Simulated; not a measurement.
# Hf2CF2 monolayer: phonon inputs changed

Aim: a phonon run on Hf2CF2 monolayer at the usual settings, then tests of other inputs against it.

Calculated with an electronic-structure code; DFT PBEsol, scalar-relativistic, plane waves, PAW; PAW set soft_1.

### 1. Set-up

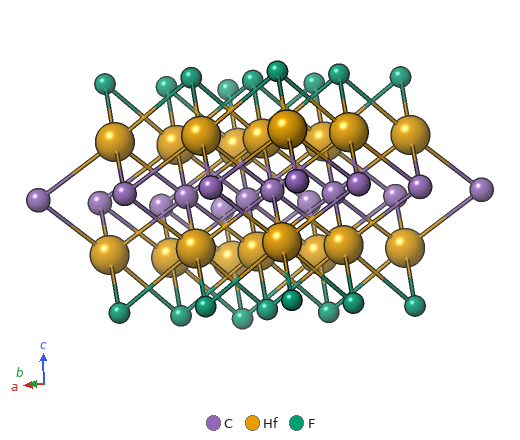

Start, viewed from a free direction; carbon purple, hafnium orange, fluorine teal. 3×3×1 cells are drawn. Some periodic images of atoms are drawn too.

The cell holds 5 atoms: 1 C, 2 Hf and 2 F. Its edges and angles: a = 3.235 Å, b = 3.235 Å, c = 33.200 Å, α = 90.0°, β = 90.0°, γ = 120.0°. Vacuum lies along c.

### 2. Modes at Γ

The cell comes from relaxations at this level that are not shown. The zone centre comes first: it holds the modes that light can see, as far as symmetry allows. No field response is asked, since the mesh shows no gap.

Contents of input.yaml:

```yaml
crystal:
  lattice:
    - [3.234635814, 0.0, 0.0]
    - [-1.617317907, 2.801276787, 0.0]
    - [0.0, 0.0, 33.2]
  atoms:
    - { symbol: C, position: [0.0, 0.0, 0.3012048193] }
    - { symbol: Hf, position: [0.3333333333, 0.6666666667, 0.3372488151] }
    - { symbol: Hf, position: [0.6666666667, 0.3333333333, 0.2651608235] }
    - { symbol: F, position: [0.6666666667, 0.3333333333, 0.3773774124] }
    - { symbol: F, position: [0.3333333333, 0.6666666667, 0.2250322262] }
  periodic: [true, true, false]
kpoints:
  mp_grid: { grid: [12, 12, 1] }
hamiltonian:
  xc: pbesol
  pseudopotentials: { kind: paw, paw: { folder: soft_1 }, xc_functional: pbe }
scf:
  occupations: { method: methfessel_paxton, width: 0.2 }
output:
  eigenvalues: true
phonons:
  method: dfpt
```

Command:

```sh
$ dft run input.yaml --threads 4 --pin off --max-ram 16384MiB --backend cpu --events-out ev --progress --plain --runs-dir out
```

Numbers of over 12 decimals in the logs are rounded to 6 here.

The log of the run:

```text
Warning: crystal.symmetry: narrowed to the stabiliser of the run's FFT grids — unitary ops 12 → 6. A phonons.method: dfpt run fills in the rows of the dynamical matrix that it does not solve by its symmetry operations, which is exact only for operations that map its FFT grids onto themselves: filled in by any other, the frequencies could depend on the order in which like atoms are typed, or, by more than the grids' own error, on where the crystal sits among the grids' points. Excluded: 6 operations. The run can therefore solve more perturbations, solve them on more k-points, or both, and cost more. [rest of the remark cut]
Engine: dft, aarch64-unknown-linux-gnu
Pseudopotentials: kind: paw
Pseudopotential: C, paw, valence charge 4, recommended cutoff 420 eV (normal), soft_1/C.paw
Pseudopotential: Hf, paw, valence charge 26, recommended cutoff 420 eV (normal), soft_1/Hf.paw
Pseudopotential: F, paw, valence charge 7, recommended cutoff 420 eV (normal), soft_1/F.paw
Functional definition: PBEsol
  exchange = pbesol_x
  correlation = pbesol_c
Crystal: 5 atoms, lattice volume = 300.829 Å³
Basis set: ecut = 420 eV, 6003 PW (Γ), exchange–correlation on 48×48×450 points (8 copies of the dense FFT grid, shifted against one another)
Bands: 42, of which v1, the nominal top of the filled ones, is band 35 counted from 1 (34 counted from 0)
Symmetry: 12 space group operations
k-points: 43 of 144 (irreducible under 2 space group operations, time reversal used)
Non-local potential: C, projectors of the file, l = 0: 2, l = 1: 2, l = 2: 1
Non-local potential: Hf, projectors of the file, l = 0: 3, l = 1: 2, l = 2: 2, l = 3: 3
Non-local potential: F, projectors of the file, l = 0: 2, l = 1: 2, l = 2: 1
PAW form: soft (Blöchl's): semilocal exchange-correlation on the pseudo side does not see the compensation charge
PAW frozen core: C, regenerated for the run's functional, and the local potential with it (the file was generated under x = pbe(κ = 0.804, μ = 0.219515), c = pbe(β = 0.066725))
PAW frozen core: Hf, regenerated for the run's functional, and the local potential with it (the file was generated under x = pbe(κ = 0.804, μ = 0.219515), c = pbe(β = 0.066725))
PAW frozen core: F, regenerated for the run's functional, and the local potential with it (the file was generated under x = pbe(κ = 0.804, μ = 0.219515), c = pbe(β = 0.066725))
PAW one-centre angular grid: C, 110 points (default); XC on 64 Gauss nodes
PAW one-centre angular grid: Hf, 590 points (default); XC on 64 Gauss nodes
PAW one-centre angular grid: F, 110 points (default); XC on 64 Gauss nodes
Initial density: superposition of atomic densities (neutral atoms: chi_scale 0, normalization atom)
Initial wavefunctions: pseudopotential atomic-orbital guess
Functional: x = pbesol(κ = 0.804, μ = 0.123457), c = pbesol(β = 0.046)
SCF iter   1: F=—  HF=-33055.436256 eV  |F-HF|=—  |Δ(HF+E_count)|=         —  Δρ=5.51e-2  dr2=1.78e1  ethr=3.10e-3  ⟨swp⟩=11.0  Hψ=10843  notcnv=0
preconditioner: auto → LDOS  [metal: Δε(μ)=0.077 eV  Ē_g=17.574 eV  σ=0.200 eV  W_gap=0.31  n_scr=22 (ndim 8)  ℏωp=17.4 eV  f_vac=0.770  D(μ)=0.77/eV (n_scr^D=6)  β→1.0]
SCF iter   2: F=—  HF=-33060.085509 eV  |F-HF|=—  |Δ(HF+E_count)|=    4.65e0  S|Δr|=    0.00e0  Δρ=9.14e-2  dr2=3.85e1  ethr=3.10e-3  ⟨swp⟩=7.3  Hψ=5485  notcnv=0  defer=70
SCF iter   3: F=—  HF=-33051.535867 eV  |F-HF|=—  |Δ(HF+E_count)|=    8.55e0  S|Δr|=    0.00e0  Δρ=3.26e-2  dr2=3.55e0  ethr=3.10e-3  ⟨swp⟩=5.7  Hψ=5016  notcnv=0  defer=65
SCF iter   4: F=—  HF=-33050.713606 eV  |F-HF|=—  |Δ(HF+E_count)|=   8.22e-1  S|Δr|=    0.00e0  Δρ=8.18e-3  dr2=2.17e-1  ethr=3.10e-3  ⟨swp⟩=3.4  Hψ=4013  notcnv=0  defer=74
SCF iter   5: F=—  HF=-33050.671275 eV  |F-HF|=—  |Δ(HF+E_count)|=   4.23e-2  S|Δr|=    0.00e0  Δρ=3.65e-3  dr2=3.81e-2  ethr=3.10e-4  ⟨swp⟩=2.5  Hψ=3782  notcnv=0  defer=74
SCF iter   6: F=—  HF=-33050.658296 eV  |F-HF|=—  |Δ(HF+E_count)|=   1.30e-2  S|Δr|=    0.00e0  Δρ=1.01e-3  dr2=2.65e-3  ethr=5.44e-5  ⟨swp⟩=3.3  Hψ=3928  notcnv=0  defer=74
SCF iter   7: F=—  HF=-33050.657700 eV  |F-HF|=—  |Δ(HF+E_count)|=   5.96e-4  S|Δr|=    0.00e0  Δρ=2.39e-4  dr2=1.31e-4  ethr=3.78e-6  ⟨swp⟩=3.3  Hψ=4832  notcnv=0  defer=74
SCF iter   8: F=—  HF=-33050.657732 eV  |F-HF|=—  |Δ(HF+E_count)|=   3.21e-5  S|Δr|=    0.00e0  Δρ=1.27e-4  dr2=4.30e-5  ethr=1.88e-7  ⟨swp⟩=4.0  Hψ=5068  notcnv=0  defer=74
SCF iter   9: F=—  HF=-33050.657710 eV  |F-HF|=—  |Δ(HF+E_count)|=   2.22e-5  S|Δr|=    0.00e0  Δρ=3.07e-5  dr2=1.77e-6  ethr=6.14e-8  ⟨swp⟩=2.9  Hψ=3734  notcnv=0  defer=74
SCF iter  10: F=—  HF=-33050.657549 eV  |F-HF|=—  |Δ(HF+E_count)|=   1.61e-4  S|Δr|=    0.00e0  Δρ=1.60e-5  dr2=4.85e-7  ethr=2.53e-9  ⟨swp⟩=4.5  Hψ=5222  notcnv=0  defer=74
SCF iter  11: F=—  HF=-33050.657549 eV  |F-HF|=—  |Δ(HF+E_count)|=   3.96e-7  S|Δr|=    0.00e0  Δρ=2.42e-6  dr2=1.46e-8  ethr=6.93e-10  ⟨swp⟩=3.6  Hψ=3228  notcnv=0  defer=74
SCF iter  12: F=—  HF=-33050.657549 eV  |F-HF|=—  |Δ(HF+E_count)|=   7.43e-8  S|Δr|=    0.00e0  Δρ=5.73e-7  dr2=4.74e-10  ethr=2.08e-11  ⟨swp⟩=5.9  Hψ=5144  notcnv=2  defer=74
SCF iter  13: F=—  HF=-33050.657549 eV  |F-HF|=—  |Δ(HF+E_count)|=   1.19e-8  S|Δr|=    0.00e0  Δρ=1.18e-7  dr2=3.30e-11  ethr=1.00e-12  ⟨swp⟩=5.8  Hψ=5120  notcnv=2  defer=74
SCF iter  14: F=—  HF=-33050.657549 eV  |F-HF|=—  |Δ(HF+E_count)|=  5.09e-10  S|Δr|=    0.00e0  Δρ=5.24e-8  dr2=1.21e-11  ethr=1.00e-12  ⟨swp⟩=16.3  Hψ=32676  notcnv=2
SCF iter  15: F=-33050.657549 eV  HF=-33050.657549 eV  |F-HF|=2.18e-10  |Δ(HF+E_count)|=  1.96e-10  S|Δr|=    0.00e0  Δρ=1.07e-8  dr2=3.86e-13  ethr=1.00e-12  ⟨swp⟩=6.5  Hψ=19376  notcnv=0
SCF 1 converged in 15 iterations: F = -33050.657549 eV  dr2 = 3.86e-13
  Residual-converged pass: ⟨swp⟩=3.6  Hψ=2436  notcnv=2  max |occ|·‖R‖ = 2.1e-8 eV (tolerance 1.0e-8 eV)  dr2=3.86e-13  dr2_onsite=1.81e-13  max |Δocc| = 2.4e-13
  greatest PAW one-centre occupation: 0.998 electrons in one spin orbital (limit 2), on the Hf atom at site 2 (counted from 0), in its partial waves of l = 3
DFPT response loops at Γ: preconditioner auto → none (partly filled bands, converged f_vac=0.782); β = 0.50; Broyden in place of MSR1
SCF converged after 15 iterations
Stability not checked: this state was not tested for a lower state beside it, because cold or Methfessel-Paxton smearing, or corrected tetrahedra, fill the levels in a way that the test cannot read (fill_not_monotonic; see scf.lower_state_search)
Free energy (F): -33050.657549 eV
Harris-Foulkes:  -33050.657549 eV  (|F-HF|=2.18e-10)
Internal energy: -33050.656116 eV  (E = F + TS)
E sigma→0 (E₀):  -33050.657191 eV
Entropy (-TS):   -0.001433 eV (-0.287 meV/atom)
Fermi energy:    -3.655001 eV
--- Per-component energies (eV) ---
  E_band       = -1475.747428
  E_kinetic    = 1302.656778
  E_local      = -330473.566695  (includes V_loc(G=0)·N_el)
  E_nonlocal   = 332.464933
  E_hartree    = 164203.367402
  E_xc         = -729.552579
  E_vxc        = -765.621741  (∫ρ·V_xc dr)
  E_paw        = -15645.690585  (= ΣΔE_a)
  E_vpaw       = -278.417269  (= ΣTr[D̂ρ^β])
  E_aug_tail   = 0.001696  (compensation charges beyond the density's cutoff)
  E_ewald      = 147957.054837
  E_core_change = 2.608098  (= ΣΔE_core)
  E_smearing   = -0.001433  (= −TS)
  E_closure    = -0.000000  (closes the sum)
  Σ components = -33050.657549   (vs F -33050.657549, Δ=0.00e0)
--- Band table (eV; the first three rows and the last of 43) ---
  k-point 0: bands = [... 31 lower, -8.5535, -7.0202, -7.0202, -3.3861, -3.3861, -3.0536, -2.1671, -2.0072, ... 3 higher]
  k-point 1: bands = [... 31 lower, -8.4752, -7.2726, -7.0411, -3.7161, -3.2153, -2.9966, -1.9433, -1.8821, ... 3 higher]
  k-point 2: bands = [... 31 lower, -8.2971, -7.7897, -7.0781, -4.3591, -2.8197, -2.7259, -1.7744, -1.5793, ... 3 higher]
  k-point 42: bands = [... 31 lower, -8.6032, -8.0419, -7.5307, -3.6581, -3.6436, -0.6025, -0.5992, -0.4973, ... 3 higher]
  ° read free of the cell's end (the report's vacuum.weakly_bound_levels)
--- Phonons (Γ-DFPT): 10 representative perturbations + reference, on 43 of 144 k-points (Σ response iterations 53) ---
  ASR residual: 2.136e-5 → 0.000e0 eV/Å²; symmetrization residual: 3.948e-6 eV/Å²
  The last average, over the group as it would stand without the narrowing to the FFT grids, took up to 9.249e-7 eV/Å² of the zone centre's force constants
  ASR residual per site (eV/Å²): 2.01e-5 8.08e-6 8.87e-6 6.11e-6 2.14e-5
  Γ frequencies (cm⁻¹): 0.00 0.00 0.00 133.63 133.63 188.68 210.29 210.29 223.25 223.25 396.00 396.25 617.30 686.19 686.19
  non-analytic LO–TO correction: not included (Born effective charges unavailable; polar crystals: no LO–TO splitting at Γ)
```

The job ended after 2.9 min (4 threads of Arm Neoverse V2, shared host; peak memory 2 GiB).

In the SCF lines HF is the Harris–Foulkes energy and dr2 the Hartree energy of the density residual, in eV; the loop may stop once dr2 is under the threshold and the program's other checks hold. Hψ counts applications of the Hamiltonian.

This step gave:

```
gap on the k-mesh                                       : 0 eV
sum-rule residual before enforcement                    : 2.14e-5 eV/Å²
point group                                             : -3m
area per atom                                           : 1.812 Å²
highest optical mode at the zone centre (no LO-TO term) : 686.2 cm⁻¹
lowest optical zone-centre mode                         : 133.6 cm⁻¹
```

Patterns of degenerate modes are one choice out of their space. Modes at Γ, with each element's share of the kinetic energy:

| mode | frequency (cm⁻¹) | symmetry | C % | Hf % | F % |
| --- | --- | --- | --- | --- | --- |
| 1 | 0.0 | acoustic | 3 | 88 | 9 |
| 2 | 0.0 | acoustic | 3 | 88 | 9 |
| 3 | 0.0 | acoustic | 3 | 88 | 9 |
| 4 | 133.6 | Eg | 0 | 95 | 5 |
| 5 | 133.6 | Eg | 0 | 95 | 5 |
| 6 | 188.7 | A1g | 0 | 87 | 13 |
| 7 | 210.3 | Eg | 0 | 5 | 95 |
| 8 | 210.3 | Eg | 0 | 5 | 95 |
| 9 | 223.2 | Eu | 0 | 9 | 91 |
| 10 | 223.2 | Eu | 0 | 9 | 91 |
| 11 | 396.0 | A2u | 1 | 9 | 90 |
| 12 | 396.2 | A1g | 0 | 13 | 87 |
| 13 | 617.3 | A2u | 96 | 4 | 0 |
| 14 | 686.2 | Eu | 97 | 3 | 0 |
| 15 | 686.2 | Eu | 97 | 3 | 0 |

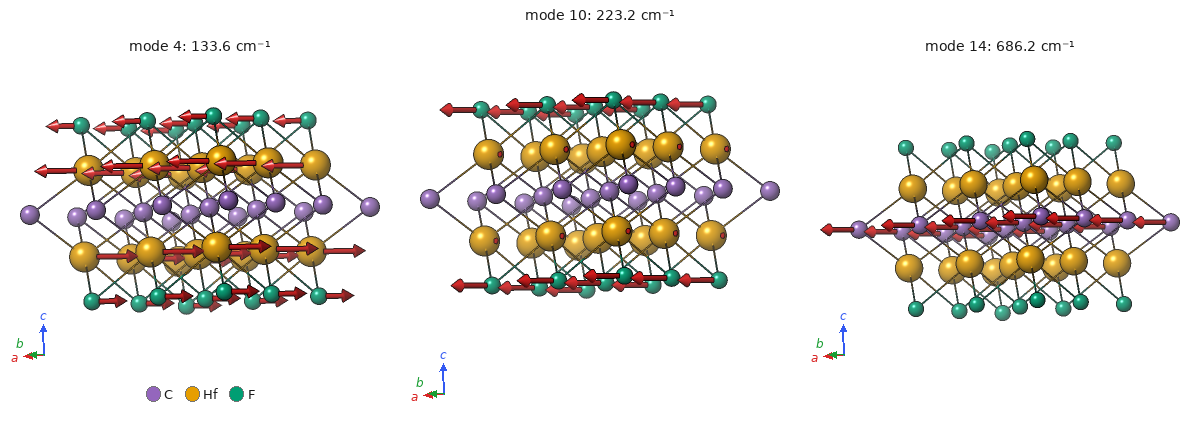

Displacement patterns of modes 4, 10 and 14 at Γ; arrows are exaggerated. 3×3×1 cells are drawn. Some periodic images of atoms are drawn too.

Before it was imposed, the acoustic sum rule was missed by 2.1e-5 eV/Å². Small misses are needed for a sound result but don't prove that mesh and cutoff are converged. The lowest optical mode is real, 134 cm⁻¹.

### 3. Phonons on a q mesh

Stability and thermal properties need the whole zone. Linear response on a 4×4×1 q mesh gives force constants as far as a supercell of that size would.

Changes to input.yaml since step 2:

```diff
@@ -23 +23,10 @@
   method: dfpt
+  qmesh: [4, 4, 1]
+  temperatures: { t_max: 1000, t_step: 50 }
+  qpath:
+    path:
+      - [0.0, 0.0, 0.0]
+      - [0.5, 0.0, 0.0]
+      - [0.33333333, 0.33333333, 0.0]
+      - [0.0, 0.0, 0.0]
+    npoints: 10
```

The log of the run:

```text
[...]
Crystal: 5 atoms, lattice volume = 300.829 Å³
Basis set: ecut = 420 eV, 6003 PW (Γ), exchange–correlation on 48×48×450 points (8 copies of the dense FFT grid, shifted against one another)
Bands: 42, of which v1, the nominal top of the filled ones, is band 35 counted from 1 (34 counted from 0)
Symmetry: 12 space group operations
k-points: 19 of 144 (irreducible under 6 space group operations, time reversal used)
[...]
SCF iter   1: F=—  HF=-33055.435812 eV  |F-HF|=—  |Δ(HF+E_count)|=         —  Δρ=5.51e-2  dr2=1.78e1  ethr=3.10e-3  ⟨swp⟩=11.3  Hψ=4812  notcnv=0
[...]
SCF iter  15: F=-33050.657549 eV  HF=-33050.657549 eV  |F-HF|=1.38e-10  |Δ(HF+E_count)|=  2.11e-10  S|Δr|=    0.00e0  Δρ=1.12e-8  dr2=2.08e-13  ethr=1.00e-12  ⟨swp⟩=10.6  Hψ=8496  notcnv=1
SCF 1 converged in 15 iterations: F = -33050.657549 eV  dr2 = 2.08e-13
[...]
phonons: the bands overlap, so this run is a metal and interpolates without the dipole-dipole term. If the crystal is really an insulator or semiconductor, its LO-TO splitting is missing
NSCF: frozen V_eff on 19 k-points
WARN: eigensolver did not converge (k=1): 1 band(s) unlocked after 2 eigensolves, warm-restarted (20 sweeps on the last) at ethr=2.07e-12 eV (storage-precision floor; scheduled 1.00e-12 eV) (lowest unlocked band 41, counted from 0; max residual 4.10e-5 eV among the unlocked bands, 4.10e-5 eV over every band; other slots of this pass that fall short are told together in one closing line; warning suppressed until the next SCF loop or pass starts)
WARN: eigensolver did not converge in 6 slots of this pass, the one above among them; of largest residual over every band (k=4): 1 band(s) unlocked (lowest unlocked band 41, counted from 0; max residual 2.77e-3 eV among the unlocked bands, 2.77e-3 eV over every band); of lowest unlocked band (k=1): band 41
[...]
DFPT response loops at q = (0, 0, 0) (fractional): preconditioner auto → none (partly filled bands, converged f_vac=0.782); β = 0.50; Broyden in place of MSR1
[...]
SCF converged after 15 iterations
[...]
Free energy (F): -33050.657549 eV
[...]
Internal energy: -33050.656116 eV  (E = F + TS)
E sigma→0 (E₀):  -33050.657191 eV
Entropy (-TS):   -0.001433 eV (-0.287 meV/atom)
Fermi energy:    -3.655001 eV
[...]
--- Band table (eV; the first three rows and the last of 19) ---
  k-point 0: bands = [... 31 lower, -8.5535, -7.0202, -7.0202, -3.3861, -3.3861, -3.0536, -2.1671, -2.0072, ... 3 higher]
  k-point 1: bands = [... 31 lower, -8.4752, -7.2726, -7.0411, -3.7161, -3.2153, -2.9966, -1.9433, -1.8821, ... 3 higher]
  k-point 2: bands = [... 31 lower, -8.2971, -7.7897, -7.0781, -4.3591, -2.8197, -2.7259, -1.7744, -1.5793, ... 3 higher]
  k-point 18: bands = [... 31 lower, -8.4537, -8.4537, -7.4313, -3.1849, -2.3153, -2.3153, -0.6455, 0.0189, ... 3 higher]
  ° read free of the cell's end (the report's vacuum.weakly_bound_levels)
--- Phonons (Γ-DFPT): 10 representative perturbations + reference (Σ response iterations 53) ---
  ASR residual: 7.656e-6 → 0.000e0 eV/Å²; symmetrization residual: 4.894e-6 eV/Å²
[...]
ASR residual per site (eV/Å²): 7.66e-6 2.09e-6 1.18e-6 3.99e-6 7.58e-6
[...]
--- Phonons (arbitrary-q DFPT): 4 irreducible q on the 4×4×1 mesh ---
  q = [0.0000, 0.0000, 0.0000] (star 1, of the zone-centre solve; hermiticity 3.77e-7, symmetrization 3.61e-14, taken by the last average 7.08e-8): -0.00 0.00 0.00 133.63 133.63 188.68 210.29 210.29 223.25 223.25 396.00 396.25 617.30 686.19 686.19
  q = [0.0000, 0.2500, 0.0000] (star 6, 15 solved perturbations on 78 of 144 k-point pairs; hermiticity 1.97e-7, symmetrization 5.65e-11, taken by the last average 5.02e-7): 67.34 85.37 125.33 135.85 155.20 182.72 217.76 219.75 222.32 222.36 358.06 362.24 606.34 685.80 693.41
[...]
q = [0.2500, 0.2500, 0.0000] (star 6, 10 solved perturbations in 1110 linear systems a pass and spin channel, the states on 144 of 144 k-point pairs; hermiticity 1.46e-7, symmetrization 3.40e-11, taken by the last average 1.08e-7): 119.30 135.31 136.47 144.34 158.62 166.25 208.11 210.05 229.94 233.79 333.50 337.93 608.83 660.69 674.64
  sum rule: each row above includes the acoustic sum rule's correction from the zone centre's row sums; it moved no ω² by more than (0.42 cm⁻¹)²
  mesh force constants: q→R imaginary residual 3.68e-18; ASR residual 7.656e-6 → 0.000e0 eV/Å²; symmetrization residual 2.132e-14 eV/Å²
  interpolated dispersion: 31 rows × 15 modes
  density of states and harmonic sums: on the 24×24×1 q-mesh, interpolated from the force constants of a 4×4×1 supercell (no non-analytic term)
  largest difference from the sums on the solved wave vectors: F 4.42e-2 eV, S 5.81e-5 and C_V 1.39e-5 eV/K
  zero-point energy: 0.268133 eV/cell   skipped modes (ω ≤ 0): 5, of them read as no rigid motion or as one in doubt: 2 (2.083e-2 modes/cell left out, lowest -4.90 cm⁻¹)   left out of the sums: 1.74e-3 of the cell's modes: C_V's classical limit lies that fraction below 3 k_B per atom; for a crystal, a wire or a layer, F and S can be off by more, and a phonons.interpolated_qmesh denser along its periods is the remedy for the sampling
```

Run time: 21 min. Hardware: 4 threads; peak memory 3.9 GiB; 82 min of CPU time.

This step gave:

```yaml
sum_rule_residual_before_enforcement: 7.66e-6 eV/Å²
lowest_frequency_on_the_path: -5.249 cm⁻¹
highest_frequency_on_the_path_or_at_a_solved_wavevector: 694.1 cm⁻¹
lowest_mode_on_the_q_mesh_acoustic_modes_at_gamma_apart: 50.67 cm⁻¹
```

Frequencies (cm⁻¹) solved at each irreducible wavevector; negative means imaginary. Frequencies by wavevector, by row:

| q in reciprocal lattice units | star | mode 1 | mode 2 | mode 3 | mode 4 | mode 13 | mode 14 | mode 15 |
| --- | --- | --- | --- | --- | --- | --- | --- | --- |
| 0 0 0 | 1 | 0 | 0 | 0 | 133.6 | 617.3 | 686.2 | 686.2 |
| 0 0.25 0 | 6 | 67.3 | 85.4 | 125.3 | 135.8 | 606.3 | 685.8 | 693.4 |
| 0 -0.5 0 | 3 | 50.7 | 128.5 | 136.4 | 138.8 | 613 | 648.6 | 679.9 |
| 0.25 0.25 0 | 6 | 119.3 | 135.3 | 136.5 | 144.3 | 608.8 | 660.7 | 674.6 |

Symmetry leaves 4 wavevectors to solve. The lowest mode among them, the acoustic zeros apart, lies at q = (0, -0.5, 0) and is real, 50.7 cm⁻¹. Between them the interpolated path dips to 5i cm⁻¹.

### 4. Test: finite displacements in a 5×5×3 supercell

The change under test: finite displacements in a 5×5×3 supercell. Against the base run the input also has a cap on SCF iterations.

This step: DFT PBEsol, scalar-relativistic, plane waves, PAW.

Changes to input.yaml since step 3:

```diff
@@ -19,2 +19,3 @@
   occupations: { method: methfessel_paxton, width: 0.2 }
+  max_iter: 100
 output:
@@ -22,4 +23,4 @@
 phonons:
-  method: dfpt
-  qmesh: [4, 4, 1]
+  method: fd
+  supercell: [5, 5, 3]
   temperatures: { t_max: 1000, t_step: 50 }
```

The log of the run:

```text
Error: 2 input errors — fix all and re-run
  1. invalid value for `phonons.supercell`: axis 0: the count 5 must divide kpoints.mp_grid.grid dimension 12 — the displaced supercells solve the k-mesh folded onto them, whose points must be the deck's own; the next dimension that the batch's repeats divide is 15
  2. invalid value for `phonons.supercell`: axis 1: the count 5 must divide kpoints.mp_grid.grid dimension 12 — the displaced supercells solve the k-mesh folded onto them, whose points must be the deck's own; the next dimension that the batch's repeats divide is 15
```

The job ended after 0.02 s (4 threads; peak memory 0.033 GiB).

The program refused the input before any cycle.

The program's message: “Error: 2 input errors — fix all and re-run
  1. invalid value for `phonons.supercell`: axis 0: the count 5 must divide kpoints.mp_grid.grid dimension 12 — the displaced supercells solve the k-mesh fol …”

The fault put into the input: a supercell that doesn't divide the k mesh.

(Part 1 of 2 ends here.)

[Logs are printed without paths, hosts, clocks, repeated set-up lines and the standing remarks that a program may print on its own settings, such as how far it seeks lower states.]

[Hosts, paths, dates, database ids (printed as entryN), source tags and the programs' standing remarks are cut or masked in the printed files.]
